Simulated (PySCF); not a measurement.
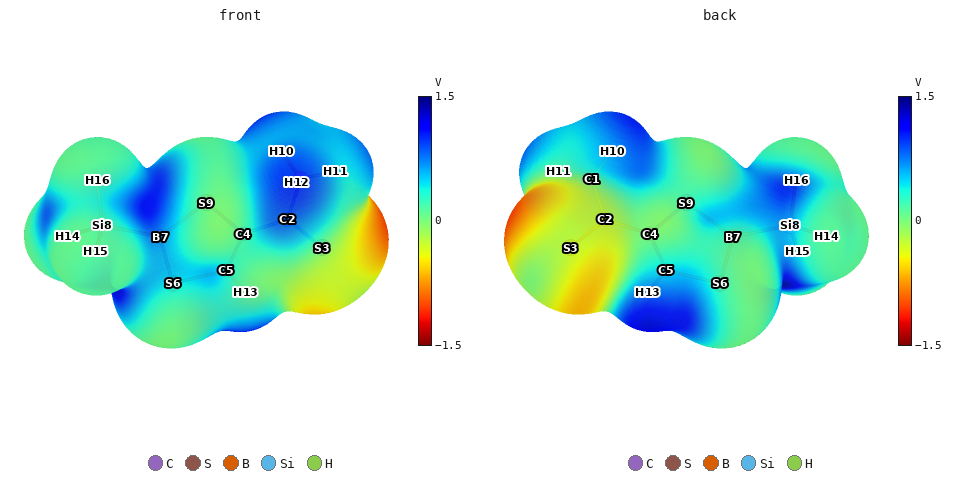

*C4H7BS3Si (SMILES CC(=S)C1=CSB([SiH3])S1). The electrostatic potential painted on the density surface at 0.002 e/bohr³, seen from the front and from behind; the colour scale runs from red (negative) to blue (positive).*

Geometry: GFN2-xTB.

Computed with PBE0/pcSseg-1, SCF density, gas phase, non-relativistic in PySCF.

Input file:

```
{"job": {"kind": "nmr", "xc": "PBE0", "basis": "pcSseg-1"}, "charge": 0, "multiplicity": 1}
C     -2.808803    -0.249105     1.119446
C     -2.266670     0.412753    -0.099152
S     -3.264986     1.150704    -1.171697
C     -0.846919     0.388789    -0.312648
C     -0.209723     0.955586    -1.368272
S      1.499844     0.838842    -1.491016
B      1.741109    -0.102253     0.028066
Si     3.501875    -0.679667     0.698709
S      0.201359    -0.428951     0.856304
H     -2.524143    -1.301709     1.134523
H     -3.891841    -0.166272     1.141339
H     -2.391306     0.213107     2.014854
H     -0.729264     1.482209    -2.149686
H      4.382107    -1.130556    -0.384369
H      4.204832     0.411194     1.385986
H      3.394930    -1.785729     1.656138
```

Launched as:

```sh
OMP_NUM_THREADS=1 python probes_run.py task.json out
```

### Which sites attract a positive test charge, and which a negative one?

A positive charge is drawn to the negative regions and a negative charge to the positive ones. The most negative region (about −1.0 V) lies over S3, the most positive (about +1.3 V) over S6, Si8 and H13.

Time and hardware: the PBE0/pcSseg-1 NMR shielding run behind this (16 atoms in its input) needed 69 s on one thread of Arm Neoverse V1, with a peak memory of 0.98 GiB. The host was shared with other jobs, which can slow a run.
